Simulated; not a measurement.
**Run report: CH6OSi, molecular dynamics (part 1 of 3)**

The run: molecular dynamics of CH6OSi. Method and program: RKS PBE-D4/6-31G*.

It belongs to a series of runs on one base structure; here: dynamics from the highest image of the converged band. Figures and captions count atoms from 1; the log counts them from 0 in places.

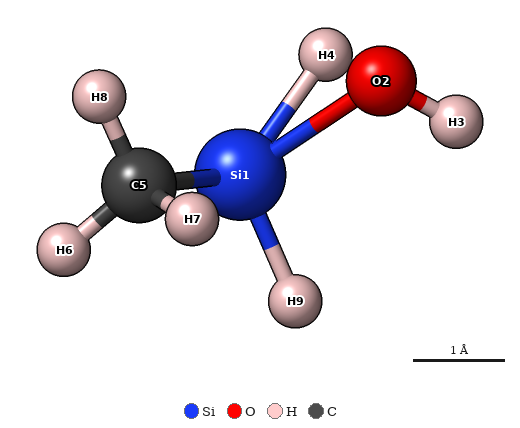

*The structure as given in the input (ball-and-stick view, seen at a tilt; atoms are numbered from 1 in the order of the input).*

Bond lengths as drawn: C–H 1.10 Å, C–Si 1.90 Å, H–O 0.99 Å, H–Si 1.52 to 1.67 Å and O–Si 1.99 Å.

The input:
```yaml
crystal:
  periodic: [false, false, false]
  atoms:
    - { symbol: Si, position_ang: [0.000677, -0.121514, -0.330712] }
    - { symbol: O, position_ang: [0.968463, 0.326084, 1.345924] }
    - { symbol: H, position_ang: [0.834219, -0.413317, 1.983369] }
    - { symbol: H, position_ang: [1.523945, -0.233822, 0.335369] }
    - { symbol: C, position_ang: [-0.898096, 1.507899, -0.712462] }
    - { symbol: H, position_ang: [-1.629423, 1.358301, -1.527161] }
    - { symbol: H, position_ang: [-1.44746, 1.858029, 0.179462] }
    - { symbol: H, position_ang: [-0.194235, 2.293942, -1.028986] }
    - { symbol: H, position_ang: [-1.096889, -1.037101, 0.198798] }
basis:
  gaussian: { orbitals: "6-31G*" }
hamiltonian:
  xc: pbe
  dispersion: d4
md:
  timestep: 0.5
  n_steps: 200
  ensemble: nve
  temperature: 100.0
  initial_velocities: maxwell_boltzmann
  seed: 5148
```

Hardware: 1 thread of Arm Neoverse V2, 24 GiB of memory available, shared host.

Launched with:
```bash
dft run input.yaml --threads 1 --pin off --max-ram 2048MiB --backend cpu --events-out ev --progress --plain --runs-dir out
```

What the program printed:
```
Engine: dft, aarch64-unknown-linux-gnu
Functional definition: PBE
  parameter kappa = 0.804
  parameter beta = 0.06672455060314922
  exchange = pbe_x(kappa = kappa, mu = beta*pi^2/3)
  correlation = pbe_c(beta = beta)
780 factors; their error is unknown
mean field evaluation 1: about -11039.5977 eV, gradient 6.7e1 eV
mean field evaluation 2: about -10998.0623 eV, gradient 1.4e2 eV
mean field evaluation 4: about -11048.5910 eV, gradient 1.0e1 eV
mean field evaluation 8: about -11048.8827 eV, gradient 1.7e-1 eV
mean field evaluation 16: about -11048.8232 eV, gradient 1.3e-4 eV
mean field -11048.82321838 eV, -406.0367641140 hartree, gradient 4.4e-5 eV, S^2 0.000000; 0 other end points of the search recorded, 0 dependent functions left out
the calculation of the forces begins
reference -11048.82324650 eV, -406.0367651476 hartree; 17, 17 occupied and 44, 44 virtual orbitals, 780 factors
md step     0: t =     0.00 fs  T =   100.0 K  F+E_penalty+E_count = -11048.95581994 eV  E_kin = 0.090482 eV  conserved = -11048.86533794 eV  (26 SCF iters)
these checks for a lower state are left out or cut short: starts, cluster_reference, orbital_swaps, neighbouring_geometries, increment
780 factors; their error is unknown
mean field -11048.81978253 eV, -406.0366378490 hartree, gradient 2.6e-5 eV, S^2 0.000000; 0 other end points of the search recorded, 0 dependent functions left out
the calculation of the forces begins
reference -11048.81981065 eV, -406.0366388824 hartree; 17, 17 occupied and 44, 44 virtual orbitals, 780 factors
md step     1: t =     0.50 fs  T =    96.7 K  F+E_penalty+E_count = -11048.95279582 eV  E_kin = 0.087526 eV  conserved = -11048.86527009 eV  (29 SCF iters)
[... from here on the SCF iterations and repeated set-up lines of each step are left out, up to the last step ...]
md step     2: t =     1.00 fs  T =    87.9 K  F+E_penalty+E_count = -11048.94464923 eV  E_kin = 0.079524 eV  conserved = -11048.86512504 eV  (29 SCF iters)
md step     3: t =     1.50 fs  T =    75.9 K  F+E_penalty+E_count = -11048.93360515 eV  E_kin = 0.068654 eV  conserved = -11048.86495130 eV  (29 SCF iters)
md step     4: t =     2.00 fs  T =    63.6 K  F+E_penalty+E_count = -11048.92236742 eV  E_kin = 0.057570 eV  conserved = -11048.86479708 eV  (29 SCF iters)
md step     5: t =     2.50 fs  T =    53.8 K  F+E_penalty+E_count = -11048.91335319 eV  E_kin = 0.048654 eV  conserved = -11048.86469878 eV  (29 SCF iters)
md step     6: t =     3.00 fs  T =    48.0 K  F+E_penalty+E_count = -11048.90811445 eV  E_kin = 0.043441 eV  conserved = -11048.86467337 eV  (29 SCF iters)
md step     7: t =     3.50 fs  T =    46.8 K  F+E_penalty+E_count = -11048.90705891 eV  E_kin = 0.042341 eV  conserved = -11048.86471741 eV  (29 SCF iters)
md step     8: t =     4.00 fs  T =    49.4 K  F+E_penalty+E_count = -11048.90950124 eV  E_kin = 0.044692 eV  conserved = -11048.86480901 eV  (29 SCF iters)
md step     9: t =     4.50 fs  T =    54.3 K  F+E_penalty+E_count = -11048.91401817 eV  E_kin = 0.049106 eV  conserved = -11048.86491253 eV  (29 SCF iters)
md step    10: t =     5.00 fs  T =    59.7 K  F+E_penalty+E_count = -11048.91901849 eV  E_kin = 0.054031 eV  conserved = -11048.86498793 eV  (29 SCF iters)
md step    11: t =     5.50 fs  T =    64.5 K  F+E_penalty+E_count = -11048.92336742 eV  E_kin = 0.058362 eV  conserved = -11048.86500554 eV  (29 SCF iters)
md step    12: t =     6.00 fs  T =    68.4 K  F+E_penalty+E_count = -11048.92684354 eV  E_kin = 0.061885 eV  conserved = -11048.86495856 eV  (29 SCF iters)
md step    13: t =     6.50 fs  T =    72.2 K  F+E_penalty+E_count = -11048.93023000 eV  E_kin = 0.065361 eV  conserved = -11048.86486929 eV  (29 SCF iters)
md step    14: t =     7.00 fs  T =    77.6 K  F+E_penalty+E_count = -11048.93496254 eV  E_kin = 0.070182 eV  conserved = -11048.86478018 eV  (29 SCF iters)
md step    15: t =     7.50 fs  T =    85.9 K  F+E_penalty+E_count = -11048.94247149 eV  E_kin = 0.077737 eV  conserved = -11048.86473477 eV  (29 SCF iters)
md step    16: t =     8.00 fs  T =    98.1 K  F+E_penalty+E_count = -11048.95351514 eV  E_kin = 0.088758 eV  conserved = -11048.86475693 eV  (29 SCF iters)
md step    17: t =     8.50 fs  T =   113.8 K  F+E_penalty+E_count = -11048.96781284 eV  E_kin = 0.102970 eV  conserved = -11048.86484253 eV  (29 SCF iters)
md step    18: t =     9.00 fs  T =   131.7 K  F+E_penalty+E_count = -11048.98411952 eV  E_kin = 0.119156 eV  conserved = -11048.86496312 eV  (27 SCF iters)
md step    19: t =     9.50 fs  T =   149.9 K  F+E_penalty+E_count = -11049.00067583 eV  E_kin = 0.135595 eV  conserved = -11048.86508056 eV  (28 SCF iters)
md step    20: t =    10.00 fs  T =   166.5 K  F+E_penalty+E_count = -11049.01581231 eV  E_kin = 0.150649 eV  conserved = -11048.86516317 eV  (28 SCF iters)
md step    21: t =    10.50 fs  T =   180.4 K  F+E_penalty+E_count = -11049.02845788 eV  E_kin = 0.163262 eV  conserved = -11048.86519583 eV  (28 SCF iters)
md step    22: t =    11.00 fs  T =   191.4 K  F+E_penalty+E_count = -11049.03839394 eV  E_kin = 0.173215 eV  conserved = -11048.86517875 eV  (28 SCF iters)
md step    23: t =    11.50 fs  T =   200.2 K  F+E_penalty+E_count = -11049.04625793 eV  E_kin = 0.181140 eV  conserved = -11048.86511802 eV  (28 SCF iters)
md step    24: t =    12.00 fs  T =   208.2 K  F+E_penalty+E_count = -11049.05342910 eV  E_kin = 0.188413 eV  conserved = -11048.86501642 eV  (28 SCF iters)
md step    25: t =    12.50 fs  T =   217.8 K  F+E_penalty+E_count = -11049.06192328 eV  E_kin = 0.197047 eV  conserved = -11048.86487652 eV  (28 SCF iters)
md step    26: t =    13.00 fs  T =   231.6 K  F+E_penalty+E_count = -11049.07425299 eV  E_kin = 0.209533 eV  conserved = -11048.86472029 eV  (28 SCF iters)
md step    27: t =    13.50 fs  T =   252.4 K  F+E_penalty+E_count = -11049.09300007 eV  E_kin = 0.228393 eV  conserved = -11048.86460720 eV  (28 SCF iters)
md step    28: t =    14.00 fs  T =   282.1 K  F+E_penalty+E_count = -11049.11988777 eV  E_kin = 0.255267 eV  conserved = -11048.86462050 eV  (28 SCF iters)
md step    29: t =    14.50 fs  T =   320.3 K  F+E_penalty+E_count = -11049.15459668 eV  E_kin = 0.289786 eV  conserved = -11048.86481094 eV  (28 SCF iters)
md step    30: t =    15.00 fs  T =   363.6 K  F+E_penalty+E_count = -11049.19412662 eV  E_kin = 0.328985 eV  conserved = -11048.86514185 eV  (28 SCF iters)
md step    31: t =    15.50 fs  T =   406.6 K  F+E_penalty+E_count = -11049.23343184 eV  E_kin = 0.367933 eV  conserved = -11048.86549896 eV  (28 SCF iters, 3 dispersion substeps)
md step    32: t =    16.00 fs  T =   443.6 K  F+E_penalty+E_count = -11049.26716103 eV  E_kin = 0.401403 eV  conserved = -11048.86575802 eV  (28 SCF iters, 3 dispersion substeps)
md step    33: t =    16.50 fs  T =   470.4 K  F+E_penalty+E_count = -11049.29150201 eV  E_kin = 0.425651 eV  conserved = -11048.86585138 eV  (28 SCF iters, 3 dispersion substeps)
md step    34: t =    17.00 fs  T =   485.7 K  F+E_penalty+E_count = -11049.30522304 eV  E_kin = 0.439447 eV  conserved = -11048.86577599 eV  (28 SCF iters, 3 dispersion substeps)
md step    35: t =    17.50 fs  T =   490.9 K  F+E_penalty+E_count = -11049.30974775 eV  E_kin = 0.444181 eV  conserved = -11048.86556720 eV  (28 SCF iters, 3 dispersion substeps)
md step    36: t =    18.00 fs  T =   490.0 K  F+E_penalty+E_count = -11049.30860513 eV  E_kin = 0.443325 eV  conserved = -11048.86527976 eV  (28 SCF iters, 3 dispersion substeps)
md step    37: t =    18.50 fs  T =   488.0 K  F+E_penalty+E_count = -11049.30654672 eV  E_kin = 0.441564 eV  conserved = -11048.86498256 eV  (28 SCF iters, 3 dispersion substeps)
md step    38: t =    19.00 fs  T =   490.3 K  F+E_penalty+E_count = -11049.30842348 eV  E_kin = 0.443667 eV  conserved = -11048.86475645 eV  (27 SCF iters, 3 dispersion substeps)
md step    39: t =    19.50 fs  T =   500.9 K  F+E_penalty+E_count = -11049.31790049 eV  E_kin = 0.453224 eV  conserved = -11048.86467637 eV  (28 SCF iters, 3 dispersion substeps)
md step    40: t =    20.00 fs  T =   521.1 K  F+E_penalty+E_count = -11049.33628309 eV  E_kin = 0.471498 eV  conserved = -11048.86478475 eV  (27 SCF iters, 3 dispersion substeps)
md step    41: t =    20.50 fs  T =   549.1 K  F+E_penalty+E_count = -11049.36186066 eV  E_kin = 0.496792 eV  conserved = -11048.86506854 eV  (27 SCF iters, 3 dispersion substeps)
md step    42: t =    21.00 fs  T =   579.9 K  F+E_penalty+E_count = -11049.39012442 eV  E_kin = 0.524676 eV  conserved = -11048.86544840 eV  (27 SCF iters, 3 dispersion substeps)
md step    43: t =    21.50 fs  T =   607.0 K  F+E_penalty+E_count = -11049.41501682 eV  E_kin = 0.549230 eV  conserved = -11048.86578684 eV  (27 SCF iters, 3 dispersion substeps)
md step    44: t =    22.00 fs  T =   624.6 K  F+E_penalty+E_count = -11049.43106420 eV  E_kin = 0.565138 eV  conserved = -11048.86592609 eV  (27 SCF iters, 3 dispersion substeps)
md step    45: t =    22.50 fs  T =   630.0 K  F+E_penalty+E_count = -11049.43578016 eV  E_kin = 0.570014 eV  conserved = -11048.86576607 eV  (27 SCF iters, 3 dispersion substeps)
md step    46: t =    23.00 fs  T =   625.3 K  F+E_penalty+E_count = -11049.43114009 eV  E_kin = 0.565778 eV  conserved = -11048.86536173 eV  (27 SCF iters, 3 dispersion substeps)
md step    47: t =    23.50 fs  T =   616.5 K  F+E_penalty+E_count = -11049.42275434 eV  E_kin = 0.557811 eV  conserved = -11048.86494293 eV  (27 SCF iters, 3 dispersion substeps)
md step    48: t =    24.00 fs  T =   609.8 K  F+E_penalty+E_count = -11049.41655358 eV  E_kin = 0.551782 eV  conserved = -11048.86477174 eV  (27 SCF iters, 3 dispersion substeps)
md step    49: t =    24.50 fs  T =   608.0 K  F+E_penalty+E_count = -11049.41505945 eV  E_kin = 0.550131 eV  conserved = -11048.86492876 eV  (27 SCF iters, 3 dispersion substeps)
md step    50: t =    25.00 fs  T =   608.9 K  F+E_penalty+E_count = -11049.41619566 eV  E_kin = 0.550934 eV  conserved = -11048.86526183 eV  (27 SCF iters, 3 dispersion substeps)
md step    51: t =    25.50 fs  T =   607.6 K  F+E_penalty+E_count = -11049.41536246 eV  E_kin = 0.549812 eV  conserved = -11048.86555032 eV  (27 SCF iters, 3 dispersion substeps)
md step    52: t =    26.00 fs  T =   600.0 K  F+E_penalty+E_count = -11049.40856042 eV  E_kin = 0.542884 eV  conserved = -11048.86567688 eV  (27 SCF iters, 3 dispersion substeps)
md step    53: t =    26.50 fs  T =   584.1 K  F+E_penalty+E_count = -11049.39415669 eV  E_kin = 0.528511 eV  conserved = -11048.86564546 eV  (27 SCF iters, 3 dispersion substeps)
md step    54: t =    27.00 fs  T =   560.8 K  F+E_penalty+E_count = -11049.37291817 eV  E_kin = 0.507413 eV  conserved = -11048.86550522 eV  (27 SCF iters, 3 dispersion substeps)
md step    55: t =    27.50 fs  T =   532.7 K  F+E_penalty+E_count = -11049.34729838 eV  E_kin = 0.481998 eV  conserved = -11048.86530072 eV  (27 SCF iters, 3 dispersion substeps)
md step    56: t =    28.00 fs  T =   503.6 K  F+E_penalty+E_count = -11049.32072379 eV  E_kin = 0.455654 eV  conserved = -11048.86507026 eV  (27 SCF iters, 3 dispersion substeps)
md step    57: t =    28.50 fs  T =   477.5 K  F+E_penalty+E_count = -11049.29693673 eV  E_kin = 0.432073 eV  conserved = -11048.86486360 eV  (27 SCF iters, 3 dispersion substeps)
md step    58: t =    29.00 fs  T =   458.0 K  F+E_penalty+E_count = -11049.27918151 eV  E_kin = 0.414437 eV  conserved = -11048.86474416 eV  (26 SCF iters, 3 dispersion substeps)
md step    59: t =    29.50 fs  T =   447.0 K  F+E_penalty+E_count = -11049.26921449 eV  E_kin = 0.404443 eV  conserved = -11048.86477105 eV  (27 SCF iters, 3 dispersion substeps)
md step    60: t =    30.00 fs  T =   443.7 K  F+E_penalty+E_count = -11049.26643297 eV  E_kin = 0.401469 eV  conserved = -11048.86496391 eV  (27 SCF iters, 3 dispersion substeps)
md step    61: t =    30.50 fs  T =   444.7 K  F+E_penalty+E_count = -11049.26765648 eV  E_kin = 0.402389 eV  conserved = -11048.86526719 eV  (27 SCF iters, 3 dispersion substeps)
md step    62: t =    31.00 fs  T =   444.9 K  F+E_penalty+E_count = -11049.26807238 eV  E_kin = 0.402529 eV  conserved = -11048.86554297 eV  (27 SCF iters, 3 dispersion substeps)
md step    63: t =    31.50 fs  T =   439.6 K  F+E_penalty+E_count = -11049.26338723 eV  E_kin = 0.397760 eV  conserved = -11048.86562711 eV  (27 SCF iters, 3 dispersion substeps)
md step    64: t =    32.00 fs  T =   427.5 K  F+E_penalty+E_count = -11049.25227311 eV  E_kin = 0.386825 eV  conserved = -11048.86544825 eV  (27 SCF iters, 3 dispersion substeps)
md step    65: t =    32.50 fs  T =   411.4 K  F+E_penalty+E_count = -11049.23734501 eV  E_kin = 0.372221 eV  conserved = -11048.86512436 eV  (27 SCF iters, 3 dispersion substeps)
md step    66: t =    33.00 fs  T =   396.2 K  F+E_penalty+E_count = -11049.22337326 eV  E_kin = 0.358475 eV  conserved = -11048.86489845 eV  (27 SCF iters, 3 dispersion substeps)
md step    67: t =    33.50 fs  T =   385.5 K  F+E_penalty+E_count = -11049.21373968 eV  E_kin = 0.348815 eV  conserved = -11048.86492449 eV  (28 SCF iters, 3 dispersion substeps)
md step    68: t =    34.00 fs  T =   379.1 K  F+E_penalty+E_count = -11049.20817073 eV  E_kin = 0.343037 eV  conserved = -11048.86513380 eV  (27 SCF iters, 3 dispersion substeps)
md step    69: t =    34.50 fs  T =   373.9 K  F+E_penalty+E_count = -11049.20362222 eV  E_kin = 0.338280 eV  conserved = -11048.86534216 eV  (27 SCF iters, 3 dispersion substeps)
md step    70: t =    35.00 fs  T =   366.3 K  F+E_penalty+E_count = -11049.19690560 eV  E_kin = 0.331472 eV  conserved = -11048.86543329 eV  (27 SCF iters, 3 dispersion substeps)
md step    71: t =    35.50 fs  T =   354.8 K  F+E_penalty+E_count = -11049.18648030 eV  E_kin = 0.321075 eV  conserved = -11048.86540560 eV  (28 SCF iters, 3 dispersion substeps)
md step    72: t =    36.00 fs  T =   339.7 K  F+E_penalty+E_count = -11049.17262591 eV  E_kin = 0.307324 eV  conserved = -11048.86530145 eV  (28 SCF iters, 3 dispersion substeps)
md step    73: t =    36.50 fs  T =   322.4 K  F+E_penalty+E_count = -11049.15687773 eV  E_kin = 0.291722 eV  conserved = -11048.86515543 eV  (27 SCF iters, 3 dispersion substeps)
md step    74: t =    37.00 fs  T =   305.6 K  F+E_penalty+E_count = -11049.14147289 eV  E_kin = 0.276473 eV  conserved = -11048.86499973 eV  (27 SCF iters, 3 dispersion substeps)
md step    75: t =    37.50 fs  T =   291.7 K  F+E_penalty+E_count = -11049.12880400 eV  E_kin = 0.263926 eV  conserved = -11048.86487848 eV  (28 SCF iters, 3 dispersion substeps)
md step    76: t =    38.00 fs  T =   282.8 K  F+E_penalty+E_count = -11049.12071335 eV  E_kin = 0.255873 eV  conserved = -11048.86483991 eV  (28 SCF iters, 3 dispersion substeps)
md step    77: t =    38.50 fs  T =   279.4 K  F+E_penalty+E_count = -11049.11775216 eV  E_kin = 0.252839 eV  conserved = -11048.86491355 eV  (28 SCF iters, 3 dispersion substeps)
md step    78: t =    39.00 fs  T =   280.3 K  F+E_penalty+E_count = -11049.11875021 eV  E_kin = 0.253662 eV  conserved = -11048.86508845 eV  (27 SCF iters, 3 dispersion substeps)
md step    79: t =    39.50 fs  T =   282.6 K  F+E_penalty+E_count = -11049.12102686 eV  E_kin = 0.255724 eV  conserved = -11048.86530316 eV  (28 SCF iters, 3 dispersion substeps)
md step    80: t =    40.00 fs  T =   282.9 K  F+E_penalty+E_count = -11049.12138697 eV  E_kin = 0.255932 eV  conserved = -11048.86545502 eV  (28 SCF iters, 3 dispersion substeps)
md step    81: t =    40.50 fs  T =   278.8 K  F+E_penalty+E_count = -11049.11770765 eV  E_kin = 0.252263 eV  conserved = -11048.86544492 eV  (28 SCF iters, 3 dispersion substeps)
md step    82: t =    41.00 fs  T =   270.9 K  F+E_penalty+E_count = -11049.11039399 eV  E_kin = 0.245141 eV  conserved = -11048.86525334 eV  (28 SCF iters, 3 dispersion substeps)
md step    83: t =    41.50 fs  T =   262.6 K  F+E_penalty+E_count = -11049.10256482 eV  E_kin = 0.237570 eV  conserved = -11048.86499459 eV  (28 SCF iters, 3 dispersion substeps)
md step    84: t =    42.00 fs  T =   258.0 K  F+E_penalty+E_count = -11049.09826838 eV  E_kin = 0.233411 eV  conserved = -11048.86485758 eV  (28 SCF iters, 3 dispersion substeps)
md step    85: t =    42.50 fs  T =   259.4 K  F+E_penalty+E_count = -11049.09967734 eV  E_kin = 0.234734 eV  conserved = -11048.86494353 eV  (28 SCF iters, 3 dispersion substeps)
md step    86: t =    43.00 fs  T =   265.7 K  F+E_penalty+E_count = -11049.10557863 eV  E_kin = 0.240401 eV  conserved = -11048.86517751 eV  (27 SCF iters, 3 dispersion substeps)
md step    87: t =    43.50 fs  T =   273.0 K  F+E_penalty+E_count = -11049.11240285 eV  E_kin = 0.246998 eV  conserved = -11048.86540500 eV  (28 SCF iters, 3 dispersion substeps)
md step    88: t =    44.00 fs  T =   277.3 K  F+E_penalty+E_count = -11049.11647220 eV  E_kin = 0.250934 eV  conserved = -11048.86553789 eV  (28 SCF iters, 3 dispersion substeps)
md step    89: t =    44.50 fs  T =   276.2 K  F+E_penalty+E_count = -11049.11544058 eV  E_kin = 0.249872 eV  conserved = -11048.86556835 eV  (28 SCF iters, 3 dispersion substeps)
md step    90: t =    45.00 fs  T =   268.7 K  F+E_penalty+E_count = -11049.10858796 eV  E_kin = 0.243087 eV  conserved = -11048.86550145 eV  (28 SCF iters, 3 dispersion substeps)
md step    91: t =    45.50 fs  T =   255.8 K  F+E_penalty+E_count = -11049.09680497 eV  E_kin = 0.231468 eV  conserved = -11048.86533691 eV  (28 SCF iters, 3 dispersion substeps)
md step    92: t =    46.00 fs  T =   240.3 K  F+E_penalty+E_count = -11049.08255908 eV  E_kin = 0.217457 eV  conserved = -11048.86510161 eV  (28 SCF iters, 3 dispersion substeps)
md step    93: t =    46.50 fs  T =   226.1 K  F+E_penalty+E_count = -11049.06943241 eV  E_kin = 0.204567 eV  conserved = -11048.86486574 eV  (28 SCF iters, 3 dispersion substeps)
md step    94: t =    47.00 fs  T =   217.0 K  F+E_penalty+E_count = -11049.06102220 eV  E_kin = 0.196304 eV  conserved = -11048.86471801 eV  (27 SCF iters, 3 dispersion substeps)
md step    95: t =    47.50 fs  T =   215.3 K  F+E_penalty+E_count = -11049.05957585 eV  E_kin = 0.194852 eV  conserved = -11048.86472336 eV  (27 SCF iters, 3 dispersion substeps)
md step    96: t =    48.00 fs  T =   221.1 K  F+E_penalty+E_count = -11049.06499204 eV  E_kin = 0.200099 eV  conserved = -11048.86489258 eV  (27 SCF iters, 3 dispersion substeps)
md step    97: t =    48.50 fs  T =   231.6 K  F+E_penalty+E_count = -11049.07468347 eV  E_kin = 0.209516 eV  conserved = -11048.86516729 eV  (28 SCF iters, 3 dispersion substeps)
md step    98: t =    49.00 fs  T =   242.1 K  F+E_penalty+E_count = -11049.08451118 eV  E_kin = 0.219080 eV  conserved = -11048.86543168 eV  (27 SCF iters, 3 dispersion substeps)
md step    99: t =    49.50 fs  T =   248.7 K  F+E_penalty+E_count = -11049.09058239 eV  E_kin = 0.225024 eV  conserved = -11048.86555798 eV  (27 SCF iters, 3 dispersion substeps)
md step   100: t =    50.00 fs  T =   249.4 K  F+E_penalty+E_count = -11049.09117015 eV  E_kin = 0.225688 eV  conserved = -11048.86548245 eV  (27 SCF iters, 3 dispersion substeps)
md step   101: t =    50.50 fs  T =   245.7 K  F+E_penalty+E_count = -11049.08761297 eV  E_kin = 0.222351 eV  conserved = -11048.86526213 eV  (27 SCF iters, 3 dispersion substeps)
md step   102: t =    51.00 fs  T =   241.4 K  F+E_penalty+E_count = -11049.08341990 eV  E_kin = 0.218381 eV  conserved = -11048.86503912 eV  (28 SCF iters, 3 dispersion substeps)
md step   103: t =    51.50 fs  T =   240.1 K  F+E_penalty+E_count = -11049.08214307 eV  E_kin = 0.217217 eV  conserved = -11048.86492591 eV  (28 SCF iters, 3 dispersion substeps)
md step   104: t =    52.00 fs  T =   243.9 K  F+E_penalty+E_count = -11049.08565057 eV  E_kin = 0.220711 eV  conserved = -11048.86493995 eV  (28 SCF iters, 3 dispersion substeps)
```

Cost: the PBE-D4/6-31G* dynamics run behind this (9 atoms in its input) took 4.3 min of wall time on one thread of Arm Neoverse V2. The machine was shared, so the time is rough. The program was a development build.
